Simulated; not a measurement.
# Complex band structure of Ca₂MgTeO₆

Ca₂MgTeO₆, trigonal, space group R3̄ (No. 148); a = 5.586 Å and c = 13.492 Å. The states were computed for this cell by PBE. Shown are waves along the normal of the (001) plane, without any component across it: on the right those that travel, on the left how fast the others decay. Energies count from the highest filled level.

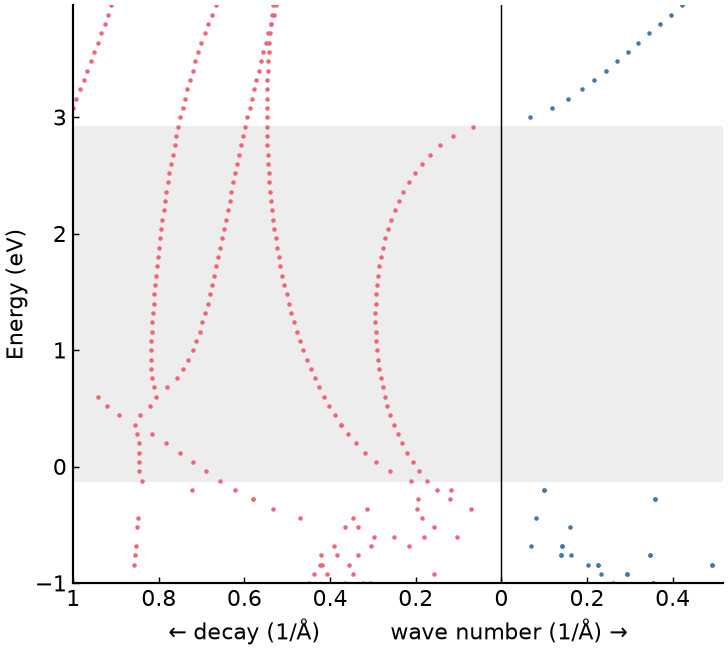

In the shaded range no wave travels along this direction; there every state dies off. The slowest one falls off by a factor e over 3.4 Å where it decays the fastest, 1.4 eV above the lower edge of that range. The chance to tunnel goes with the square of the amplitude: a layer 2.0 nm thick passes of the order of exp(−2 × 0.29 × 20) = 8 × 10⁻⁶ of the waves at that energy. PBE makes the gap too small as a rule, and with it the decay. The run says nothing on whether this crystal structure is the stable one.

Measured cost: 1.8 min on 2 threads of Arm Neoverse V2, shared host (SCF and transmission, PBE, Ca2MgTeO6, 10 atoms, k-mesh 6×6×6, cutoff 420 eV).
